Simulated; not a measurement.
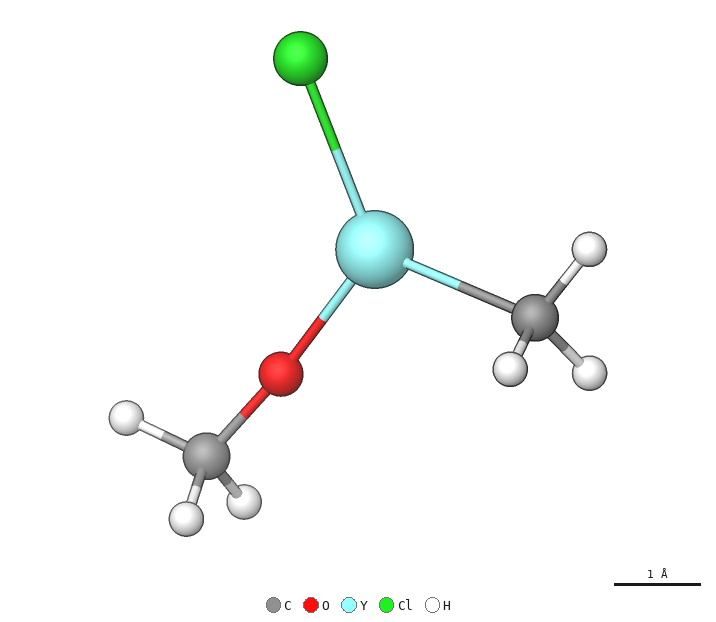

The picture shows the input geometry.

Input file:

```yaml
crystal:
  periodic: [false, false, false]
  atoms:
    - {symbol: C, position_ang: [-1.826825, 1.645929, 0.335947]}
    - {symbol: O, position_ang: [-0.752275, 0.921267, -0.165646]}
    - {symbol: Y, position_ang: [0.894792, 0.038361, -0.851985]}
    - {symbol: C, position_ang: [1.254388, -2.069591, 0.114739]}
    - {symbol: Cl, position_ang: [2.863134, 1.243604, -1.777101]}
    - {symbol: H, position_ang: [-1.806297, 2.684074, -0.016945]}
    - {symbol: H, position_ang: [-1.811361, 1.660737, 1.431976]}
    - {symbol: H, position_ang: [-2.778232, 1.200296, 0.022083]}
    - {symbol: H, position_ang: [1.426147, -1.985719, 1.197242]}
    - {symbol: H, position_ang: [2.133581, -2.584148, -0.294941]}
    - {symbol: H, position_ang: [0.402948, -2.754821, 0.004630]}
basis:
  gaussian: {orbitals: def2-SVP}
hamiltonian: {xc: {name: BLYP}, dispersion: d3bjatm}
md: {timestep: 0.5 fs, n_steps: 50, ensemble: nvt_nose_hoover, temperature: 300, initial_velocities: maxwell_boltzmann, seed: 976}
```

It was started with:

```sh
dft run in.yaml --threads 4 --pin off --events-out ev --progress --plain --max-ram 10444MiB
```

What the program printed (its end):

```
mean field -17777.93438302 eV, -653.3270382593 hartree, gradient 1.0e-5 eV, S^2 0.000000; 1 other end points of the search recorded, 0 dependent functions left out
the calculation of the forces begins
reference -17777.93483473 eV, -653.3270548591 hartree; 27, 27 occupied and 94, 94 virtual orbitals, 1291 factors
md step    50: t =    25.00 fs  T =   185.5 K  F+E_penalty+E_count = -17778.36477583 eV  E_kin = 0.215802 eV  conserved = -17778.15410430 eV  (30 SCF iters)
Total energy: -17778.36522754 eV, -653.3428715033 hartree
Atom 0 at    -1.899600     1.611263     0.380316 Å, force     1.825225    -1.094892     0.833012 eV/Å
Atom 1 at    -0.752442     0.917429    -0.134499 Å, force    -0.367692     0.311728     0.181253 eV/Å
Atom 2 at     0.890539     0.029346    -0.864647 Å, force     0.251921     0.567488    -0.229519 eV/Å
Atom 3 at     1.171517    -2.044019     0.179698 Å, force    -1.124814     0.933233     0.765962 eV/Å
Atom 4 at     2.937280     1.273363    -1.802616 Å, force    -0.413986    -0.328254     0.232851 eV/Å
Atom 5 at    -1.944831     2.596012    -0.041424 Å, force    -0.397627     1.129072    -0.687175 eV/Å
Atom 6 at    -1.798220     1.747913     1.487821 Å, force    -0.089793    -0.136693    -0.173829 eV/Å
Atom 7 at    -2.765987     0.996203     0.180538 Å, force    -1.015552    -0.173400    -0.176447 eV/Å
Atom 8 at     1.483052    -2.044405     1.242648 Å, force     0.030045    -0.052250     0.101888 eV/Å
Atom 9 at     1.949111    -2.478638    -0.398056 Å, force     1.438990    -1.012334    -0.890667 eV/Å
Atom 10 at     0.268410    -2.678794     0.089590 Å, force    -0.136717    -0.143697     0.042671 eV/Å
Dipole moment:    -0.743215    -0.150933    -0.089687 e Å
```

The run converged.

Run time: the run behind this (11 atoms in its input) took 31 s on 4 threads of AMD EPYC 9R45. The host was shared, so the time is rough. The program was a development build.
